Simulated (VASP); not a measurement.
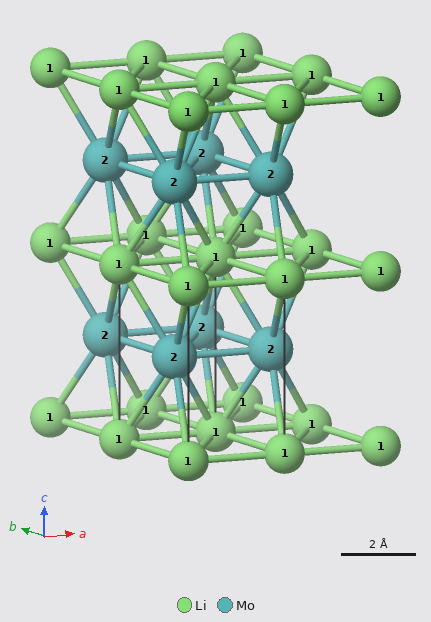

Fig. 1: The starting structure (ball-and-stick view of the cell of the calculation, repeated 2 × 2 × 2, seen at an oblique angle; atoms are numbered from 1 in the order of the input).

## Run report: LiMo, geometry relaxation

- system: LiMo (2 atoms in the cell)
- method: Kohn-Sham DFT of a periodic cell, PBE, VASP PAW PBE potentials, recommended, no spin polarisation (VASP 6.6.1)

The structure was built on a prototype by a generator; it need not be a known phase. It belongs to a series of runs on one base structure; here: strain = 0.01.

### OSZICAR
```
N       E                     dE             d eps       ncg     rms          rms(c)
DAV:   1     0.139279609506E+03    0.13928E+03   -0.95212E+03  3456   0.138E+03
DAV:   2    -0.913919152331E+01   -0.14842E+03   -0.14401E+03  4060   0.382E+02
DAV:   3    -0.126935415702E+02   -0.35544E+01   -0.34436E+01  4612   0.563E+01
DAV:   4    -0.128239893679E+02   -0.13045E+00   -0.13029E+00  4560   0.105E+01
DAV:   5    -0.128272830005E+02   -0.32936E-02   -0.32931E-02  4632   0.136E+00    0.117E+01
DAV:   6    -0.120259450872E+02    0.80134E+00   -0.31024E+00  3808   0.156E+01    0.222E+00
DAV:   7    -0.119553758966E+02    0.70569E-01   -0.15507E-01  3860   0.304E+00    0.130E+00
DAV:   8    -0.119436241785E+02    0.11752E-01   -0.31934E-02  3884   0.159E+00    0.512E-01
DAV:   9    -0.119429152623E+02    0.70892E-03   -0.24714E-03  5080   0.517E-01    0.134E-01
DAV:  10    -0.119429639953E+02   -0.48733E-04   -0.16825E-04  4400   0.123E-01    0.437E-02
DAV:  11    -0.119429665186E+02   -0.25232E-05   -0.21736E-05  4360   0.472E-02    0.409E-03
DAV:  12    -0.119429665778E+02   -0.59197E-07   -0.43030E-07  4176   0.578E-03
   1 F= -.11942967E+02 E0= -.11933347E+02  d E =-.119430E+02
```

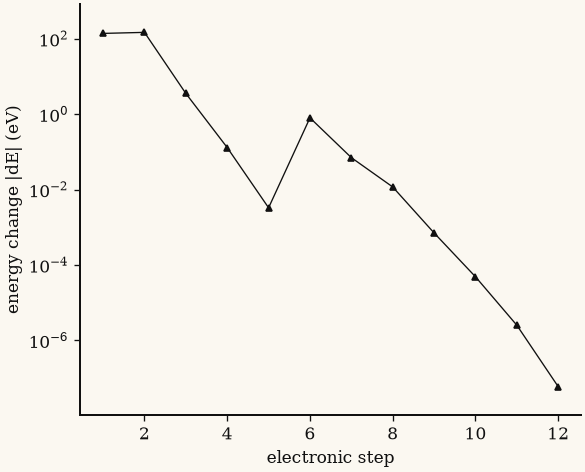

Fig. 2: Convergence of the self-consistent field: energy change |dE| against the electronic step. It takes 12 electronic steps. The density is held fixed in the first few steps, and dE rises again when its update begins.

### Parts of OUTCAR
```
SYSTEM = LiMo
   PREC = Accurate
   ENCUT = 520
   EDIFF = 1E-7
   ISMEAR = -1
   LREAL = .FALSE.
   LASPH = .TRUE.
   NELM = 100
   ISIF = 2
   GGA = PE
   IBRION = 2
   NSW = 40
   EDIFFG = -0.02

 ion  position               nearest neighbor table
   1  0.000  0.000  0.000-   2 2.95   2 2.95   2 2.95   2 2.95   2 2.95   2 2.95
   2  0.333  0.667  0.500-   1 2.95   1 2.95   1 2.95   1 2.95   1 2.95   1 2.95

  LATTYP: Found a hexagonal cell.
 ALAT       =     2.7001946000
 C/A-ratio  =     1.8534627097

  Lattice vectors:

 A1 = (   2.7001946000,   0.0000000000,   0.0000000000)
 A2 = (  -1.3500973000,   2.3384328000,   0.0000000000)
 A3 = (   0.0000000000,   0.0000000000,   5.0047100000)

Analysis of symmetry for initial positions (statically):
=====================================================================
 Subroutine PRICEL returns:
 Original cell was already a primitive cell.

 Routine SETGRP: Setting up the symmetry group for a
 hexagonal supercell.

 Subroutine GETGRP returns: Found  4 space group operations
 (whereof  4 operations were pure point group operations)
 out of a pool of 24 trial point group operations.

The static configuration has the point symmetry C_2v.

Analysis of symmetry for dynamics (positions and initial velocities):
=====================================================================
 Subroutine PRICEL returns:
 Original cell was already a primitive cell.

 Routine SETGRP: Setting up the symmetry group for a
 hexagonal supercell.

 Subroutine GETGRP returns: Found  4 space group operations
 (whereof  4 operations were pure point group operations)
 out of a pool of 24 trial point group operations.

The dynamic configuration has the point symmetry C_2v.

 Subroutine INISYM returns: Found  4 space group operations
 (whereof  4 operations are pure point group operations),
 and found     1 'primitive' translations

----------------------------------------------------------------------------------------

                                     Primitive cell

  volume of cell :      31.6009

  direct lattice vectors                    reciprocal lattice vectors
     2.700194600  0.000000000  0.000000000     0.370343678  0.213818417  0.000000000
    -1.350097300  2.338432800  0.000000000     0.000000000  0.427636834  0.000000000
     0.000000000  0.000000000  5.004710000     0.000000000  0.000000000  0.199811777

  length of vectors
     2.700194600  2.700190860  5.004710000     0.427636242  0.427636834  0.199811777

  position of ions in fractional coordinates (direct lattice)
     0.000000000  0.000000000  0.000000000
     0.333330000  0.666670000  0.500000000

  ion indices of the primitive-cell ions
   primitive index   ion index
                 1           1
                 2           2

----------------------------------------------------------------------------------------

 KPOINTS: Automatic mesh

Automatic generation of k-mesh.
 Grid dimensions read from file:
 generate k-points for:   11   11    6

 Generating k-lattice:

  Cartesian coordinates                     Fractional coordinates (reciprocal lattice)
     0.033667607  0.019438038  0.000000000     0.090909091 -0.000000000  0.000000000
     0.000000000  0.038876076  0.000000000     0.000000000  0.090909091  0.000000000
     0.000000000  0.000000000  0.033301963     0.000000000  0.000000000  0.166666667

  Length of vectors
     0.038876022  0.038876076  0.033301963

  Shift w.r.t. Gamma in fractional coordinates (k-lattice)
     0.000000000  0.000000000  0.000000000

 Subroutine IBZKPT returns following result:
 ===========================================

 Found    144 irreducible k-points:

 Following reciprocal coordinates:
            Coordinates               Weight
  0.000000  0.000000  0.000000      1.000000
  0.090909  0.000000  0.000000      4.000000
 -0.090909  0.090909  0.000000      2.000000
  0.181818  0.000000  0.000000      4.000000
 -0.181818  0.181818  0.000000      2.000000
  0.272727  0.000000  0.000000      4.000000
 -0.272727  0.272727  0.000000      2.000000
  0.363636  0.000000  0.000000      4.000000
 -0.363636  0.363636  0.000000      2.000000
  0.454545  0.000000  0.000000      4.000000
 -0.454545  0.454545  0.000000      2.000000
  0.090909  0.090909  0.000000      2.000000
 -0.090909  0.181818  0.000000      4.000000
  0.181818  0.090909  0.000000      4.000000
 -0.090909  0.272727  0.000000      4.000000
 -0.272727  0.181818  0.000000      4.000000
  0.272727  0.090909  0.000000      4.000000
 -0.090909  0.363636  0.000000      4.000000
 -0.363636  0.272727  0.000000      4.000000
  0.363636  0.090909  0.000000      4.000000
 -0.090909  0.454545  0.000000      4.000000
 -0.454545  0.363636  0.000000      4.000000
  0.454545  0.090909  0.000000      4.000000
  0.454545  0.454545  0.000000      2.000000
 [... further k-points ...]
   k-points           NKPTS =    144   k-points in BZ     NKDIM =    144   number of bands    NBANDS=     12
   number of dos      NEDOS =    301   number of ions     NIONS =      2
   total plane-waves  NPLWV =  16000
   dimension x,y,z NGX =    20 NGY =   20 NGZ =   40
   dimension x,y,z NGXF=    40 NGYF=   40 NGZF=   80
   ions per type =               1   1
   NGX,Y,Z   is equivalent  to a cutoff of  12.31, 12.31, 13.29 a.u.
   NGXF,Y,Z  is equivalent  to a cutoff of  24.63, 24.63, 26.57 a.u.
 SYSTEM =  LiMo
   PREC   = accura    normal or accurate (medium, high low for compatibility)
   ISTART =      0    job   : 0-new  1-cont  2-samecut
   ICHARG =      2    charge: 1-file 2-atom 10-const
   ISPIN  =      1    spin polarized calculation?
   LNONCOLLINEAR =      F non collinear calculations
   LSORBIT =      F    spin-orbit coupling
   LASPH  =      T    aspherical Exc in radial PAW
   ENCUT  =  520.0 eV  38.22 Ry    6.18 a.u.   5.02  5.02  9.31*2*pi/ulx,y,z
   NELM   =    100;   NELMIN=  2; NELMDL= -5     # of ELM steps
   EDIFF  = 0.1E-06   stopping-criterion for ELM
   LREAL  =      F    real-space projection
   EDIFFG = -.2E-01   stopping-criterion for IOM
   NSW    =     40    number of steps for IOM
   IBRION =      2    ionic relax: 0-MD 1-quasi-New 2-CG
   NFREE  =      1    steps in history (QN), initial steepest desc. (CG)
   ISIF   =      2    stress and relaxation
   ISYM   =      2    0-nonsym 1-usesym 2-fastsym
   POTIM  = 0.5000    time-step for ionic-motion
   TEBEG  =    0.0;   TEEND  =   0.0 temperature during run
   PSTRESS=    0.0 pullay stress
   NELECT =      17.0000    total number of electrons
   NUPDOWN=      -1.0000    fix difference up-down
   EMIN   =  10.00;   EMAX   =-10.00  energy-range for DOS
   EFERMI =   0.00;   METHOD = LEGACY
   ISMEAR =    -1;   SIGMA  =   0.05  broadening in eV -4-tet -1-fermi 0-gaus
   EFERMI_NEDOS =   21; number of points for ismear=-14 and -15
   IALGO  =     38    algorithm
   IMIX   =      4    mixing-type and parameters
     AMIX     =   0.40;   BMIX     =  1.00
     AMIX_MAG =   1.60;   BMIX_MAG =  1.00
  volume/ion in A,a.u.               =      15.80       106.63
  Fermi-wavevector in a.u.,A,eV,Ry     =   1.331450  2.516076 24.119850  1.772759
  Thomas-Fermi vector in A             =   2.460460
   LORBIT       =      0    0 simple, 1 ext, 2 COOP (PROOUT), +10 PAW based schemes
   GGA     = PE    functional components
   LHFCALC =     F    Hartree Fock is set to
   AEXX    =    0.0000 exact exchange contribution
   IVDW    =     0    specifies the selected vdW correction
   LEPSILON=     F    determine dielectric tensor
   LRPA    =     F    only Hartree local field effects (RPA)
 conjugate gradient relaxation of ions
 non-spin polarized calculation
  energy-cutoff  :      520.00
  volume of cell :       31.60
 maximum number of plane-waves:       864
   NGX =  9   NGY =  9   NGZ = 19

 number of electron      17.0000008 magnetization

 Free energy of the ion-electron system (eV)
  ---------------------------------------------------
  ext. energy  EPLUGINS =         0.00000000
  ---------------------------------------------------
  free energy    TOTEN  =       -11.94296658 eV

  energy without entropy =      -11.92372814  energy(sigma->0) =      -11.93334736

 E-fermi :   6.3236     XC(G=0): -10.6048     alpha+bet :-14.6206

 val. band max:        6.3224364187   @ k =   0.3636   0.2727   0.0000
 cond. band min:       6.3494166832   @ k =  -0.3636   0.2727   0.3333
 fundamental gap:      0.0269802645
 Fermi energy:         6.3235929367

 k-point     1 :       0.0000    0.0000    0.0000
  band No.  band energies     occupation
      1     -54.4190      2.00000
      2     -38.9474      2.00000
      3     -28.5446      2.00000
      4     -27.6269      2.00000
      5     -27.6268      2.00000
      6       0.9577      2.00000
      7       3.2671      2.00000
      8       6.0923      1.98062
      9       6.0923      1.98060
     10       6.1673      1.91587
     11       9.2067      0.00000
     12       9.2068      0.00000

 k-point     2 :       0.0909    0.0000    0.0000
  band No.  band energies     occupation
      1     -54.3994      2.00000
      2     -38.9436      2.00000
      3     -28.5262      2.00000
      4     -27.7518      2.00000
      5     -27.6550      2.00000
      6       1.2784      2.00000
      7       3.4568      2.00000
      8       5.8114      1.99993
      9       5.8833      1.99970
     10       6.3975      0.37146
     11       9.1092      0.00000
     12       9.4436      0.00000

 k-point     3 :      -0.0909    0.0909    0.0000
  band No.  band energies     occupation
      1     -54.3994      2.00000
      2     -38.9436      2.00000
      3     -28.5262      2.00000
      4     -27.7518      2.00000
      5     -27.6549      2.00000
      6       1.2784      2.00000
      7       3.4568      2.00000
      8       5.8114      1.99993
      9       5.8833      1.99970
     10       6.3975      0.37148
     11       9.1092      0.00000
     12       9.4436      0.00000

 k-point     4 :       0.1818    0.0000    0.0000
  band No.  band energies     occupation
      1     -54.3464      2.00000
      2     -38.9334      2.00000
      3     -28.4766      2.00000
      4     -28.0797      2.00000
      5     -27.7296      2.00000
      6       2.0705      2.00000
      7       3.9022      2.00000
      8       5.2218      2.00000
      9       5.4044      2.00000
     10       7.2763      0.00000
     11       8.8577      0.00000
     12      10.0642      0.00000

 k-point     5 :      -0.1818    0.1818    0.0000
  band No.  band energies     occupation
      1     -54.3464      2.00000
      2     -38.9334      2.00000
      3     -28.4766      2.00000
      4     -28.0797      2.00000
      5     -27.7296      2.00000
      6       2.0705      2.00000
      7       3.9022      2.00000
      8       5.2218      2.00000
      9       5.4044      2.00000
     10       7.2763      0.00000
     11       8.8577      0.00000
     12      10.0642      0.00000

 [... the levels of 18 k-points are left out ...]

 k-point    24 :       0.4545    0.4545    0.0000
  band No.  band energies     occupation
      1     -54.1614      2.00000
      2     -38.8981      2.00000
      3     -29.0679      2.00000
      4     -28.3040      2.00000
      5     -28.0505      2.00000
      6       2.5976      2.00000
      7       3.6383      2.00000
      8       5.7206      1.99999
      9       7.6210      0.00000
     10       8.1243      0.00000
     11      10.9228      0.00000
     12      12.5822      0.00000

 [... further k-points ...]

------------------------ aborting loop because EDIFF is reached ----------------------------------------

  FORCE on cell =-STRESS in cart. coord.  units (eV):
  Direction    XX          YY          ZZ          XY          YZ          ZX
  --------------------------------------------------------------------------------------
  -------------------------------------------------------------------------------------
  Total       -0.4539518     -0.4540147     -0.0118719     -0.0000559      0.0000000      0.0000000
  in kB      -23.0155565    -23.0187464     -0.6019090     -0.0028361      0.0000000      0.0000000
  external PRESSURE =     -15.5454040 kB  Pullay stress =       0.0000000 kB

 VOLUME and BASIS-vectors are now :
 -----------------------------------------------------------------------------
  energy-cutoff  :      520.00
  volume of cell :       31.60
      direct lattice vectors                 reciprocal lattice vectors
     2.700194600  0.000000000  0.000000000     0.370343678  0.213818417  0.000000000
    -1.350097300  2.338432800  0.000000000     0.000000000  0.427636834  0.000000000
     0.000000000  0.000000000  5.004710000     0.000000000  0.000000000  0.199811777

 POSITION                                       TOTAL-FORCE (eV/Angst)
 -----------------------------------------------------------------------------------
      0.00000      0.00000      0.00000        -0.000005      0.000003      0.000000
     -0.00001      1.55896      2.50236         0.000005     -0.000003      0.000000
 -----------------------------------------------------------------------------------
    total drift:                               -0.000002     -0.000001      0.000000

  FREE ENERGIE OF THE ION-ELECTRON SYSTEM (eV)
  ---------------------------------------------------
  free  energy   TOTEN  =       -11.9429665778 eV

  energy  without entropy=      -11.9237281359  energy(sigma->0) =      -11.93334736

 reached required accuracy - stopping structural energy minimisation
```

### CONTCAR
```
LiMo
   1.00000000000000
     2.7001946000000001    0.0000000000000000    0.0000000000000000
    -1.3500973000000001    2.3384328000000001    0.0000000000000000
     0.0000000000000000    0.0000000000000000    5.0047100000000002
  Li              Mo
     1     1
Direct
     0.0000000000000000    0.0000000000000000    0.0000000000000000
     0.3333299999999966    0.6666700000000034    0.5000000000000000

  0.00000000E+00  0.00000000E+00  0.00000000E+00
  0.00000000E+00  0.00000000E+00  0.00000000E+00
```

This output came from the following input.

### INCAR
```
SYSTEM = LiMo
PREC = Accurate ; ENCUT = 520
EDIFF = 1E-7 ; ISMEAR = -1
SIGMA = 0.05 ; LREAL = .FALSE.
LASPH = .TRUE. ; NELM = 100
ALGO = Normal ; ISIF = 2
LWAVE = .FALSE. ; LCHARG = .FALSE.
GGA = PE ; IBRION = 2
NSW = 40 ; EDIFFG = -0.02
```

### KPOINTS
```
Automatic mesh
0
G
  11 11 6
  0 0 0
```

### POSCAR
```
LiMo
1.0
    2.7001946000      0.0000000000      0.0000000000
   -1.3500973000      2.3384328000      0.0000000000
    0.0000000000      0.0000000000      5.0047100000
Li Mo
1 1
Direct
    0.0000000000      0.0000000000      0.0000000000
    0.3333300000      0.6666700000      0.5000000000
```

Launched with:
```bash
cat potpaw_PBE.64/Li_sv/POTCAR potpaw_PBE.64/Mo_sv/POTCAR > POTCAR
mpirun -np 1 vasp_std > vasp.out
```

### Key numbers

| quantity | value |
| --- | --- |
| outcome | converged |
| space group (tolerance 0.01 Å) | P-6m2 (187) |
| electrons treated | 17 |
| free energy | −11.9430 eV |
| Fermi energy | 6.324 eV |
| gap on the k-point mesh | none (metallic) |
| pressure | −1.55 GPa |
| final volume | 31.60 Å³ |
| largest force (length of the vector) | under 0.001 eV/Å |
| hardware | 1 thread of Intel Xeon (Sapphire Rapids), 256 GiB of memory available, shared host |
| wall time | 38 s |
| peak memory | 0.18 GiB |
